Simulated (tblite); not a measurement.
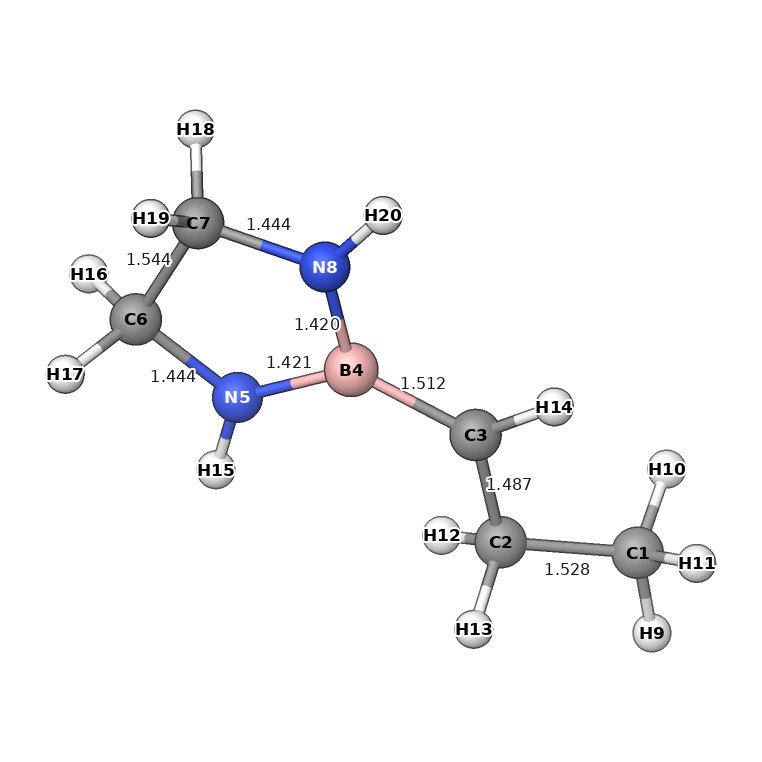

Bond lengths are marked in Å; every bond is drawn as one stick. State: neutral, doublet. The computed structure is the end point of a GFN2-xTB optimisation. A GFN2-xTB frequency run at this geometry shows a minimum.

Which of the marked bonds are single, double, triple or aromatic?

Answer. C1–C2 single; C2–C3 single; C3–B4 single; B4–N5 single; B4–N8 single; N5–C6 single; C6–C7 single; C7–N8 single. This is one Lewis structure.

Write the SMILES.

Answer. CC[CH]B1NCCN1

The GFN2-xTB harmonic vibrations run behind this (20 atoms in its input) needed 0.73 s of wall time on one thread of Intel Xeon at 2.6 GHz, with a peak memory of 0.18 GiB. The host was shared, so the time is rough.
